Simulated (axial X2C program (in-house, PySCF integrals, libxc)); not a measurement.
Relativistic diatomic calculation, with input and output: MgB⁺

- system: MgB⁺. The reference is closed-shell MgB⁺; the roots are vertical excitation energies. The distance is the PBE0 minimum at charge 1.
- method: EOM-EE-CCSD, two-component X2C with atomic mean-field Coulomb and Gaunt terms, Mg dyall-acv3z, B dyall-av3z (cores contracted) (axial X2C program (in-house, PySCF integrals, libxc))

Input file:
```
{"zs": [12, 5], "q": 1, "bas": ["dyall-acv3z", "dyall-av3z"], "r0": 2.24, "eom": "ee", "thr": -2.0, "nmax": 88}
```

The line is the task of a batch: nuclear charges, charge, bases, a first guess of the distance and further settings. This report covers the levels named above. The log is that of the reference distance 2.572 Å.

The run was one of a batch that the task file lists, launched with:
```bash
python <driver script> task.json out
```

Log:
```
two-component X2C + atomic mean field  HF
basis functions 158  fitting functions 665  grid points 4363
iter        total energy     max residual
   1       -224.197736999     3.24e-02
   2       -224.206198900     2.71e-03
   3       -224.206595350     1.08e-03
   4       -224.206641043     3.03e-04
   5       -224.206646367     1.17e-04
   6       -224.206646833     1.78e-05
   7       -224.206646846     2.67e-06
   8       -224.206646846     5.49e-07
converged
one-electron -332.69499745  Coulomb 115.77104299  exact exchange -19.60582939  xc functional 0.00000000  nuclear repulsion 12.34472498  atomic mean-field constant -0.02158797
correlated 4  virtual 286  natural virtual 88  E(MP2) -0.081814393  MP2 remainder -0.005824339
iter   CCSD correlation   residual
   1     -0.094547570   1.81e-01
   2     -0.108104918   9.88e-02
   3     -0.109529667   2.95e-02
   4     -0.110093019   1.42e-02
   5     -0.110220731   4.50e-03
   6     -0.110149458   1.89e-03
   7     -0.110145561   6.97e-04
   8     -0.110153690   1.90e-04
   9     -0.110152915   6.80e-05
  10     -0.110153120   3.16e-05
  11     -0.110152890   1.17e-05
  12     -0.110153170   5.57e-06
  13     -0.110153213   2.78e-06
  14     -0.110153221   1.97e-06
(T) -0.004038073238814447  T1 0.0429  D1 0.0461  max T2 0.261
EOM-EE-CCSD roots
2*Omega      energy/Eh   energy/eV  one-particle weight
    0       0.04060344      1.1049      0.976
    0       0.04220322      1.1484      0.925
    0       0.04220323      1.1484      0.925
    0       0.14265834      3.8819      0.723
    0       0.14551312      3.9596      0.338
    2       0.04060346      1.1049      0.976
    2       0.04223535      1.1493      0.925
    2       0.06469714      1.7605      0.856
    2       0.14555550      3.9608      0.337
    4       0.04226754      1.1502      0.925
    4       0.14559893      3.9619      0.337
    4       0.15601036      4.2453      0.889
    6       0.23709743      6.4517      0.001
```

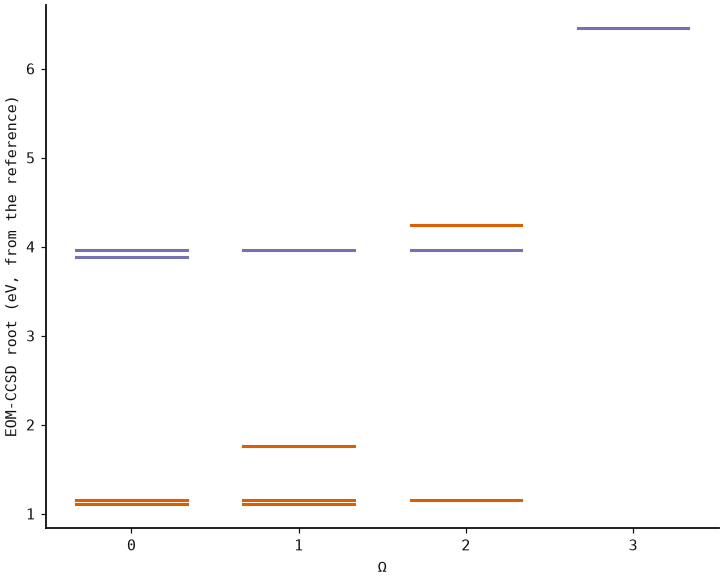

EOM-CCSD roots by Ω at 2.57 Å; roots whose one-particle weight is under 0.8 have the second colour. The lowest has Ω = 0 and lies at 1.105 eV, with one-particle weight 0.98. 5 of the 13 roots are less well described at this level.

Key numbers:

| quantity | value |
| --- | --- |
| outcome | converged |
| HF energy of the reference MgB⁺ | −224.20665 hartree |
| MP2 energy of the reference MgB⁺ | −224.28846 hartree |
| CCSD energy of the reference MgB⁺ (with the MP2 share of the virtual spinors left out of the coupled-cluster step) | −224.32262 hartree |
| CCSD(T) energy of the reference MgB⁺ | −224.32666 hartree |
| T1 diagnostic (spinor form; for a closed shell √2 times the usual value) | 0.043 |
| hardware | 1 thread of Arm Neoverse V1, 24 GiB of memory available, shared host |
| wall time | 4.5 s |
| peak memory | 0.49 GiB |
